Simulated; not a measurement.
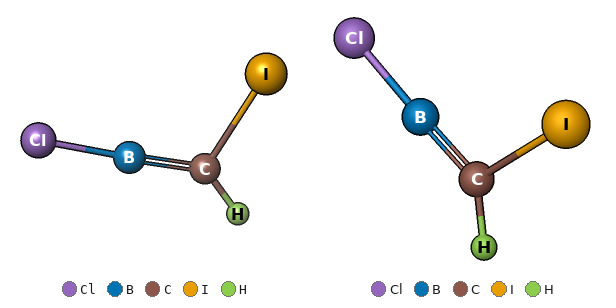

Simulated data, not a measurement (program: the program).

The same structure drawn twice, from different directions.

> Which formula does it have?

CHBClI, 5 atoms: 1 carbon, 1 hydrogen, 1 boron, 1 chlorine and 1 iodine.

> How many bonds of each kind are drawn?

1 B–Cl, 1 C–B, 1 C–I, 1 C–H.

Timing: the PBE0-D4/def2-TZVP relaxation behind this (5 atoms in its input) took 34 s (wall time) on 2 threads of Arm Neoverse V1. The host was shared with other jobs. The program was a development build.
